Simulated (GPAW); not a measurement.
## WGe2P4 monolayer: simulated STM images

Wanted: filled- and empty-state images of WGe2P4 monolayer, with its work function.

Calculated with GPAW 26.7.0; GPAW, PAW setups; layer in a repeated cell with vacuum, relaxation of atoms and in-plane cell, in the first sound run; inputs show where later runs differ.

## (1) Set-up

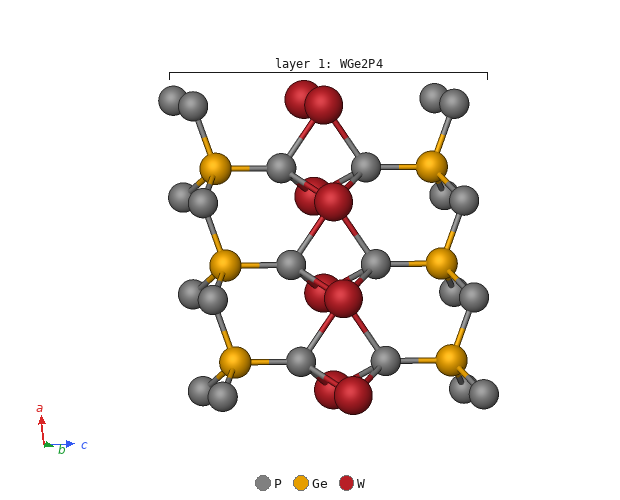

Start, viewed from the side, with the c axis across the page; phosphorus grey, germanium orange, tungsten red. 3×1×1 cells are drawn. Bonds to atoms that aren't drawn are left out. Some periodic images of atoms are drawn too.

The cell holds 7 atoms: 4 P, 2 Ge and 1 W. Cell: a = 3.580 Å, b = 3.580 Å, c = 26.748 Å, α = 90.0°, β = 90.0°, γ = 120.0°. Vacuum lies along c.

## (2) Relaxing the atoms

The atoms are relaxed first, since the surface dipole, and with it the work function, follows the positions of the outer layers.

Input file run.py:

```python
import json
import numpy as np
from ase import Atoms
from ase.filters import FrechetCellFilter
from ase.optimize import BFGS
from gpaw import GPAW, PW

slab = Atoms(
    ['P', 'Ge', 'P', 'W', 'P', 'Ge', 'P'],
    positions=[
        [0.00000, 0.00000, 9.00000],
        [-0.00000, 2.06691, 9.75357],
        [-0.00000, 2.06691, 11.95357],
        [0.00000, 0.00000, 13.37411],
        [-0.00000, 2.06691, 14.79465],
        [-0.00000, 2.06691, 16.99465],
        [0.00000, 0.00000, 17.74822]],
    cell=[[3.58, 0.0, 0.0], [-1.79, 3.10037, 0.0], [0.0, 0.0, 26.7482]],
    pbc=[True, True, True])

slab.calc = GPAW(mode=PW(600), xc='PBE', kpts={'size': (9, 9, 1), 'gamma': True},
                 occupations={'name': 'fermi-dirac', 'width': 0.05}, nbands='200%',
                 convergence={'density': 1e-05}, maxiter=200,
                 symmetry={'tolerance': 1e-3}, txt='slab.txt')
result = {}
# The in-plane cell is free; stress needs a cell that repeats along all three vectors
path = []
opt = BFGS(FrechetCellFilter(slab, mask=[1, 1, 0, 0, 0, 1]), maxstep=0.2)
opt.attach(lambda: path.append((slab.get_potential_energy(), slab.positions.tolist(), slab.get_forces().tolist())))
result['relaxed'] = bool(opt.run(fmax=0.02, steps=45))
result['path'] = path
result['cell'] = slab.cell.tolist()
print('in-plane lattice', slab.cell.cellpar().round(4)[[0, 1, 5]])
energy = slab.get_potential_energy()
fermi = slab.calc.get_fermi_level()
v = slab.calc.get_electrostatic_potential().mean((0, 1)) - fermi
n = slab.calc.get_pseudo_density().mean((0, 1))
L = slab.cell[2, 2]
z = np.arange(len(v)) * L / len(v)
low, high = slab.positions[:, 2].min(), slab.positions[:, 2].max()
below, above = np.interp([low - 6.8, high + 6.8], z, v)
slopes = [np.interp(x, z, np.gradient(v, z)) for x in (low - 6.8, high + 6.8)]
eps = np.array([[slab.calc.get_eigenvalues(k, s) for k in range(len(slab.calc.get_ibz_k_points()))]
                for s in range(slab.calc.get_number_of_spins())]) - fermi
top, bottom = eps[eps < 0].max(), eps[eps > 0].min()
dipole = slab.get_dipole_moment()[2]
print(f'energy {energy:.4f} eV, Fermi level {fermi:.4f} eV, dipole {dipole:.5f} e A')
print(f'potential 6.8 A off the faces, from the Fermi level: lower {below:.4f} eV, upper {above:.4f} eV')
print(f'slope of the potential there: lower {slopes[0]:.5f}, upper {slopes[1]:.5f} eV/A')
print(f'nearest levels on the mesh: {top:.4f} and {bottom:.4f} eV')
print('magnetic moment', round(slab.get_magnetic_moment(), 3))
result.update(energy=energy, fermi=fermi, dipole=dipole, below=below, above=above, slopes=slopes, edges=[top, bottom],
              z=z.tolist(), v=v.tolist(), n=n.tolist(), positions=slab.positions.tolist(),
              forces=slab.get_forces(apply_constraint=False).tolist(), moments=slab.get_magnetic_moments().tolist())
json.dump(result, open('result.json', 'w'))
```

On the command line:

```sh
$ OMP_NUM_THREADS=1 OPENBLAS_NUM_THREADS=1 python run.py
```

Log:

```text
Step          Energy          fmax
BFGS:    0      -41.370311        3.381613
BFGS:    1      -41.887998        2.816365
BFGS:    2      -42.596328        0.827779
BFGS:    3      -42.630172        0.555286
BFGS:    4      -42.695829        0.678031
BFGS:    5      -42.785060        0.608125
BFGS:    6      -42.851359        0.598360
BFGS:    7      -42.880165        0.381703
BFGS:    8      -42.891554        0.339311
BFGS:    9      -42.897839        0.270614
BFGS:   10      -42.903661        0.245297
BFGS:   11      -42.910587        0.286170
BFGS:   12      -42.916297        0.190950
BFGS:   13      -42.918672        0.074676
BFGS:   14      -42.919017        0.012957
in-plane lattice [  3.5413   3.5413 120.    ]
energy -42.9190 eV, Fermi level 0.6256 eV, dipole 0.00214 e A
potential 6.8 A off the faces, from the Fermi level: lower 5.0383 eV, upper 5.0374 eV
slope of the potential there: lower 0.00019, upper 0.00034 eV/A
nearest levels on the mesh: -0.3428 and 0.2949 eV
magnetic moment 0.0
```

Wall time 25 min (1 thread of Arm Neoverse V2, shared host); peak memory 0.79 GiB.

This step gave:

```yaml
dipole_along_the_normal: 0.002144 e·Å
levels_nearest_the_fermi_level_on_the_mesh: -0.3428, 0.2949 eV from the Fermi level
```

The electrostatic potential energy of an electron (without an applied field's), less the Fermi level, planar mean oscillates, so the rows of the table below give means over windows of 1.67 Å about each position, cut where the curve ends. Its maxima inside the range that stand out by 2 % of the span (Å: eV): 9.0: -10.2, 10.9: 1.67, 12.5: -7.51, 14.2: -7.51, 15.9: 1.66, 17.7: -10.2. Its minima: 8.6: -13.9, 9.6: -15.0, 12.0: -12.6, 13.4: -19.1, 14.7: -12.6, 17.1: -15.0, 18.1: -13.9.

Table of electrostatic potential energy of an electron (without an applied field's), less the Fermi level, planar mean by z; means over each step:

```tsv
z (Å)	electrostatic potential energy of an electron (without an applied field's), less the Fermi level, planar mean (eV)
0.83	5.04
2.50	5.04
4.17	5.04
5.84	5.00
7.51	0.553
9.18	-12.3
10.86	-1.56
12.52	-11.6
14.20	-11.8
15.86	-1.55
17.54	-12.3
19.20	0.265
20.88	4.99
22.55	5.04
24.21	5.04
25.88	5.04
```

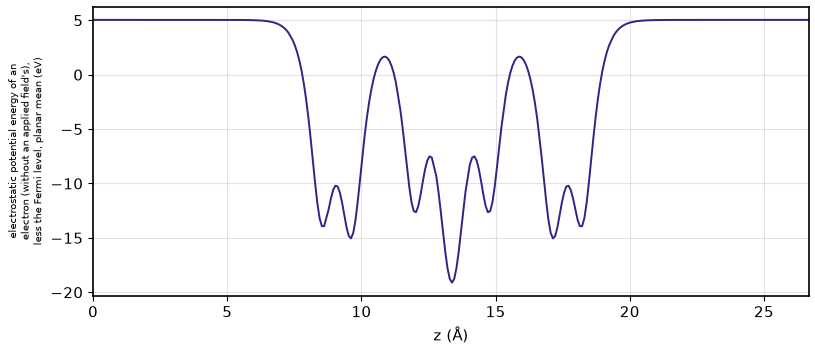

Electrostatic potential energy of an electron (without an applied field's), less the Fermi level, planar mean, plotted against z.

The pseudo valence density, planar mean oscillates, so the rows of the table below give means over windows of 2 Å about each position, cut where the curve ends. Its maxima inside the range that stand out by 2 % of the span (Å: e/Å³): 9.0: 0.449, 10.0: 0.235, 13.4: 1.24, 16.7: 0.235, 17.7: 0.449. Its minima: 9.7: 0.0694, 10.7: 0.132, 16.0: 0.132, 17.1: 0.0694.

Pseudo valence density, planar mean against z; means over each step:

```tsv
z (Å)	pseudo valence density, planar mean (e/Å³)
4	1.3e-5
6	0.00432
8	0.213
10	0.207
12	0.348
14	0.658
16	0.185
18	0.285
20	0.0339
22	1.2e-4
```

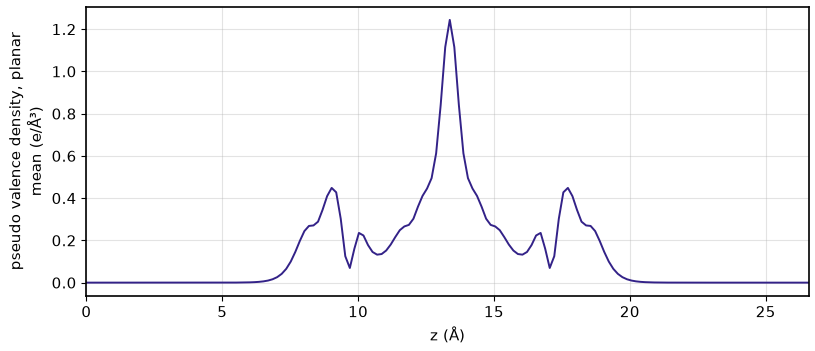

Pseudo valence density, planar mean against z.

The relaxation lowered the energy of the cell by 1.55 eV (energies extrapolated to zero smearing; the optimiser's log prints free energies). The largest force left on a free atom is 0.013 eV/Å.

## (3) The slab's potential

The work function is the vacuum plateau of the electrostatic potential less the Fermi level; a dipole layer lets the two faces have plateaus of their own.

This step: GPAW, PAW setups; slab in vacuum (GPAW 26.7.0).

The cell differs from the one that the last finished run ended in (c 26.748 → 27.706 Å).

Input file run.py:

```python
import json
import numpy as np
from ase import Atoms
from ase.dft.stm import STM
from gpaw import GPAW, PW

slab = Atoms(
    ['P', 'Ge', 'P', 'W', 'P', 'Ge', 'P'],
    positions=[
        [-0.00000, -0.00000, 9.00000],
        [-0.00000, 2.04455, 10.10614],
        [-0.00000, 2.04455, 12.46046],
        [-0.00000, 0.00000, 13.85283],
        [-0.00000, 2.04455, 15.24520],
        [-0.00000, 2.04455, 17.59952],
        [-0.00000, 0.00000, 18.70566]],
    cell=[[3.54127, 0.0, 0.0], [-1.77064, 3.06683, 0.0], [0.0, 0.0, 27.7057]],
    pbc=[True, True, False])

slab.calc = GPAW(mode=PW(400), xc='PBE', kpts={'size': (9, 9, 1), 'gamma': True},
                 occupations={'name': 'fermi-dirac', 'width': 0.05}, nbands='200%',
                 convergence={'density': 1e-05}, maxiter=200,
                 poissonsolver={'dipolelayer': 'xy'},
                 symmetry={'tolerance': 1e-3}, txt='slab.txt')
result = {}
energy = slab.get_potential_energy()
fermi = slab.calc.get_fermi_level()
v = slab.calc.get_electrostatic_potential().mean((0, 1)) - fermi
n = slab.calc.get_pseudo_density().mean((0, 1))
L = slab.cell[2, 2]
z = np.arange(len(v)) * L / len(v)
low, high = slab.positions[:, 2].min(), slab.positions[:, 2].max()
below, above = np.interp([low - 6.8, high + 6.8], z, v)
slopes = [np.interp(x, z, np.gradient(v, z)) for x in (low - 6.8, high + 6.8)]
eps = np.array([[slab.calc.get_eigenvalues(k, s) for k in range(len(slab.calc.get_ibz_k_points()))]
                for s in range(slab.calc.get_number_of_spins())]) - fermi
top, bottom = eps[eps < 0].max(), eps[eps > 0].min()
dipole = slab.get_dipole_moment()[2]
print(f'energy {energy:.4f} eV, Fermi level {fermi:.4f} eV, dipole {dipole:.5f} e A')
print(f'potential 6.8 A off the faces, from the Fermi level: lower {below:.4f} eV, upper {above:.4f} eV')
print(f'slope of the potential there: lower {slopes[0]:.5f}, upper {slopes[1]:.5f} eV/A')
print(f'nearest levels on the mesh: {top:.4f} and {bottom:.4f} eV')
print('magnetic moment', round(slab.get_magnetic_moment(), 3))
result.update(energy=energy, fermi=fermi, dipole=dipole, below=below, above=above, slopes=slopes, edges=[top, bottom],
              z=z.tolist(), v=v.tolist(), n=n.tolist(), positions=slab.positions.tolist(),
              forces=slab.get_forces(apply_constraint=False).tolist(), moments=slab.get_magnetic_moments().tolist())

# Images need the states of the whole zone, up to time reversal
slab.calc = slab.calc.fixed_density(symmetry={'point_group': False}, txt='states.txt', nbands='260%',
                                    convergence={'bands': 'CBM+0.8'})
stm = STM(slab)
result['stm'] = []
for bias in [-0.5, 0.5]:
    height = high + 3.0
    current = stm.get_averaged_current(bias, height)
    x, y, h = stm.scan(bias, current)
    i, f = divmod(height / L * stm.ldos.shape[2], 1)
    I = abs((1 - f) * stm.ldos[:, :, int(i)] + f * stm.ldos[:, :, int(i) + 1])
    print(f'bias {bias} V: mean current at 3.0 A {current:.4e}, corrugation {np.ptp(h):.4f} A')
    result['stm'].append(dict(bias=bias, current=current, h=(h - high).tolist(), I=I.tolist()))
json.dump(result, open('result.json', 'w'))
```

Log:

```text
energy -42.8951 eV, Fermi level 0.4301 eV, dipole 0.00094 e A
potential 6.8 A off the faces, from the Fermi level: lower 5.0308 eV, upper 5.0448 eV
slope of the potential there: lower -0.00010, upper 0.00010 eV/A
nearest levels on the mesh: -0.3427 and 0.2948 eV
magnetic moment 0.0
bias -0.5 V: mean current at 3.0 A 1.0522e-05, corrugation 0.2317 A
bias 0.5 V: mean current at 3.0 A 5.3704e-08, corrugation 22.0604 A
```

Run time: 4.3 min. Hardware: 1 thread; peak memory 0.57 GiB.

This step gave:

| Item | Value |
| --- | --- |
| dipole along the normal | 9.36e-4 e·Å |
| levels nearest the Fermi level on the mesh | -0.3427, 0.2948 eV from the Fermi level |
| upper work function | 5.045 eV |
| lower work function | 5.031 eV |
| corrugation -0.5 | 0.2317 Å |
| upper ionisation energy | 5.388 eV |

The electrostatic potential energy of an electron (without an applied field's), less the Fermi level, planar mean oscillates, so the rows of the table below give means over windows of 1.73 Å about each position, cut where the curve ends. Its maxima inside the range that stand out by 2 % of the span (Å: eV): 9.5: -10.2, 11.4: 1.66, 13.0: -7.59, 14.7: -7.59, 16.3: 1.66, 18.2: -10.2. Its minima: 9.1: -13.9, 10.1: -15.1, 12.4: -12.6, 13.9: -19.1, 15.3: -12.6, 17.6: -15.0, 18.6: -13.9.

Table of electrostatic potential energy of an electron (without an applied field's), less the Fermi level, planar mean by z; means over each step:

```tsv
z (Å)	electrostatic potential energy of an electron (without an applied field's), less the Fermi level, planar mean (eV)
0.86	5.03
2.59	5.03
4.32	5.03
6.05	5.01
7.78	2.18
9.51	-12.3
11.24	-1.85
12.97	-11.5
14.70	-11.6
16.43	-1.80
18.16	-12.3
19.89	2.01
21.62	5.02
23.35	5.04
25.08	5.04
26.81	5.04
```

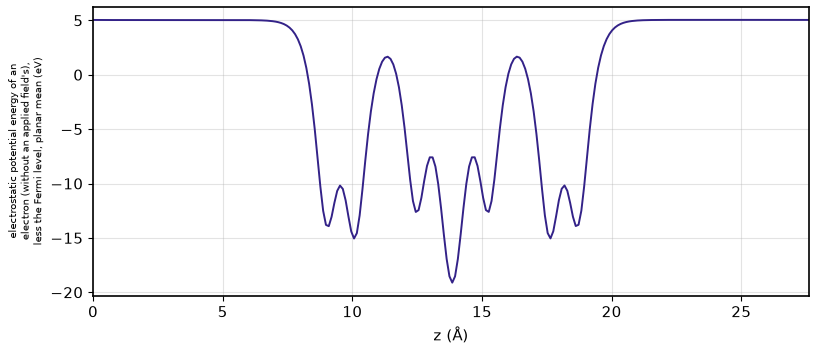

Electrostatic potential energy of an electron (without an applied field's), less the Fermi level, planar mean against z.

The pseudo valence density, planar mean oscillates, so the rows of the table below give means over windows of 2 Å about each position, cut where the curve ends. Its maxima inside the range that stand out by 2 % of the span (Å: e/Å³): 9.5: 0.450, 10.6: 0.237, 13.9: 1.24, 17.1: 0.236, 18.2: 0.450. Its minima: 10.2: 0.0690, 11.3: 0.132, 16.5: 0.132, 17.5: 0.0690.

Pseudo valence density, planar mean against z; means over each step:

```tsv
z (Å)	pseudo valence density, planar mean (e/Å³)
4	3.5e-6
6	0.00113
8	0.128
10	0.261
12	0.246
14	0.720
16	0.214
18	0.276
20	0.0876
22	4.6e-4
24	1.6e-6
```

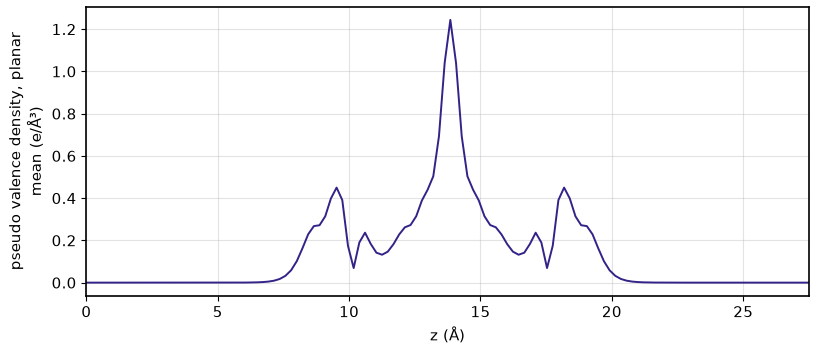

Pseudo valence density, planar mean against z.

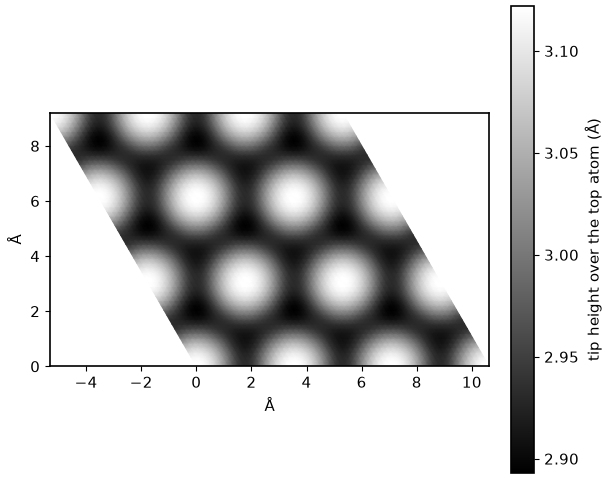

Tip height over the top atom over a1 and a2. Sample bias -0.5 V, constant current at the mean current 3.0 Å over the top atom. The cell is repeated, with its origin at the lower left corner.

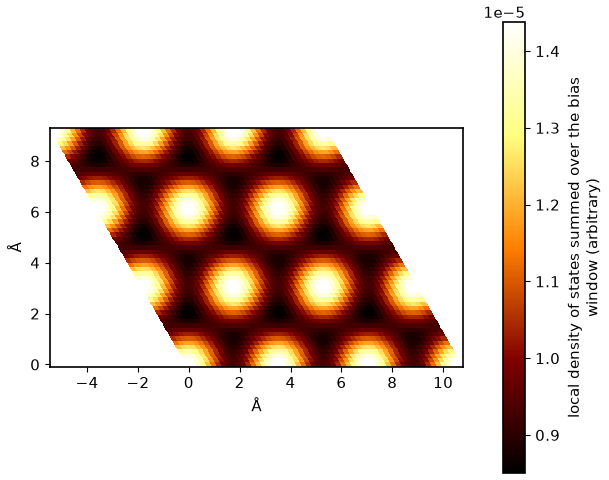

Local density of states summed over the bias window over a1 and a2. Sample bias -0.5 V, constant height 3.0 Å over the top atom. The cell is repeated, with its origin at the lower left corner.

The layer is gapped, so the Fermi level lies somewhere inside the gap, set by smearing and numerics, and these work functions are no property of the material; the band edges below the vacuum level are. The potential is flat to 9.5e-5 eV/Å where it is read, so the vacuum is wide enough. At 0.5 V the search found no usable constant-current contour near the set height, so the printed corrugation is no image; it is left out.

## (4) A changed run

One more run, with changed settings.

run.py: that of step 3 with these lines changed.

```diff
@@ -3,3 +3,2 @@
 from ase import Atoms
-from ase.dft.stm import STM
 from gpaw import GPAW, PW
@@ -19,5 +18,5 @@
 
-slab.calc = GPAW(mode=PW(400), xc='PBE', kpts={'size': (9, 9, 1), 'gamma': True},
+slab.calc = GPAW(mode=PW(140), xc='PBE', kpts={'size': (9, 9, 1), 'gamma': True},
                  occupations={'name': 'fermi-dirac', 'width': 0.05}, nbands='200%',
-                 convergence={'density': 1e-05}, maxiter=200,
+                 convergence={'density': 1e-05}, maxiter=100,
                  poissonsolver={'dipolelayer': 'xy'},
@@ -46,16 +45,2 @@
               forces=slab.get_forces(apply_constraint=False).tolist(), moments=slab.get_magnetic_moments().tolist())
-
-# Images need the states of the whole zone, up to time reversal
-slab.calc = slab.calc.fixed_density(symmetry={'point_group': False}, txt='states.txt', nbands='260%',
-                                    convergence={'bands': 'CBM+0.8'})
-stm = STM(slab)
-result['stm'] = []
-for bias in [-0.5, 0.5]:
-    height = high + 3.0
-    current = stm.get_averaged_current(bias, height)
-    x, y, h = stm.scan(bias, current)
-    i, f = divmod(height / L * stm.ldos.shape[2], 1)
-    I = abs((1 - f) * stm.ldos[:, :, int(i)] + f * stm.ldos[:, :, int(i) + 1])
-    print(f'bias {bias} V: mean current at 3.0 A {current:.4e}, corrugation {np.ptp(h):.4f} A')
-    result['stm'].append(dict(bias=bias, current=current, h=(h - high).tolist(), I=I.tolist()))
 json.dump(result, open('result.json', 'w'))
```

Log:

```text
energy -40.8117 eV, Fermi level 0.4753 eV, dipole 0.00093 e A
potential 6.8 A off the faces, from the Fermi level: lower 5.0218 eV, upper 5.0359 eV
slope of the potential there: lower -0.00113, upper 0.00112 eV/A
nearest levels on the mesh: -0.3556 and 0.3072 eV
magnetic moment 0.0
```

Elapsed: 13 s, on 1 thread; peak memory 0.16 GiB.

The run finished. A setting was moved off its sound value on purpose, so it serves as a test and not as the result.

The fault put into the input: a cutoff far too low (ecut = 140).

Side by side:

```tsv
quantity	this run	sound run	difference
upper work function (eV)	5.0359	5.0448	-0.00895
lower work function (eV)	5.0218	5.0308	-0.00900
upper ionisation energy (eV)	5.3915	5.3875	0.00395
```

## (5) Outcome

```
work function, upper and lower face (Fermi level placed in the gap by the smearing) : 5.045 and 5.031 eV
ionisation energy from the upper face (highest filled level on the mesh)            : 5.39 eV
electron affinity from the upper face (lowest empty Kohn-Sham level on the mesh)    : 4.75 eV
dipole along the normal                                                             : 9.4e-4 e Å, near the numerical noise
corrugation at -0.5 V                                                               : 0.232 Å
```

**Reading.** At -0.5 V the tip height varies by 0.23 Å over the cell. Negative sample bias images filled states, positive bias empty ones. The levels nearest the Fermi level on the mesh lie 0.638 eV apart, so the slab is gapped there: the smearing puts the Fermi level inside the gap, and from either face the ionisation energy is the work function plus 0.34 eV. Both are Kohn-Sham levels on the mesh, and semilocal gaps are too small, so the affinity tends to come out too large and the ionisation energy too small. The images are of Tersoff-Hamann type: an s-wave tip, no tip-sample forces, heights closer than in a microscope. With elements this heavy, spin-orbit coupling can move band edges by tenths of an eV. Biases count from a Fermi level whose place in the gap is arbitrary, so only their reach past the band edges has a meaning. The small printed dipole stands for a step of -16 meV from the lower to the upper face, and the probes find 14 meV; values this small are near the numerical noise of both. The layer's cell and atoms come from the relaxation; spin-orbit coupling and temperature are left out.

[Logs are printed without paths, hosts, clocks, repeated set-up lines and the standing remarks that a program may print on its own settings, such as how far it seeks lower states.]

[Hosts, paths, dates, database ids (printed as entryN), source tags and the programs' standing remarks are cut or masked in the printed files.]
